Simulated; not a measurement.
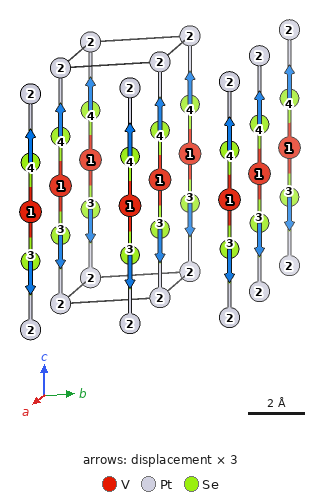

This is a relaxation of solid VPtSe2 (a generated structure, set up in P6/mmm) (coarse preliminary run). The starting structure is drawn; blue arrows show the displacements (the part carried along by the change of the cell is left out), 3 times their true length.

The picture is a ball-and-stick view of the cell of the calculation, repeated 2 × 2 × 1 with one cell outlined, seen slightly off an axis.

The calculation used DFT PBE, scalar-relativistic, plane waves, PAW. Settings: plane-wave cutoff 420 eV; k-point mesh 6 × 6 × 2; occupations gaussian; smearing width 0.1 eV; collinear spin; cell and atoms relaxed; force threshold 0.04 eV/Å; at most 70 steps.

Describe the change and its energy.

After 8 accepted moves (9 points after the start) the energy has fallen by 1504 meV per atom. The largest force component goes from 17 to 0.033 eV/Å. Pressure: 21.78 GPa at the start and 0.05 GPa at the end. At 1 point the geometry stayed and the basis and grid were re-selected for the new cell (energy shift of less than 0.05 meV per atom at most each time). The largest moves relative to the cell, 0.43 Å, are those of Se3 and Se4. Se3 goes along −c. V and Pt stay in place. The volume changes by −27.3 %, with a = b 3.651 → 2.928 Å (−19.8 %), c 8.752 → 9.896 Å (+13.1 %). Among the contacts that change: Se3–Se3 3.651 → 2.928 Å, V1–V1 3.651 → 2.928 Å, V1–Se3 1.831 → 2.496 Å, Pt2–Se3 2.545 → 2.452 Å. The space group stays P6/mmm (No. 191). The run may lie on a higher electronic state than the lowest, so the end point isn't shown to be the ground-state structure. Cost: 5.1 min on 1 thread of Intel(R) Xeon(R) Processor @ 2.50GHz (Skylake/Cascade Lake), with other jobs on the host, peak memory 0.62 GiB.
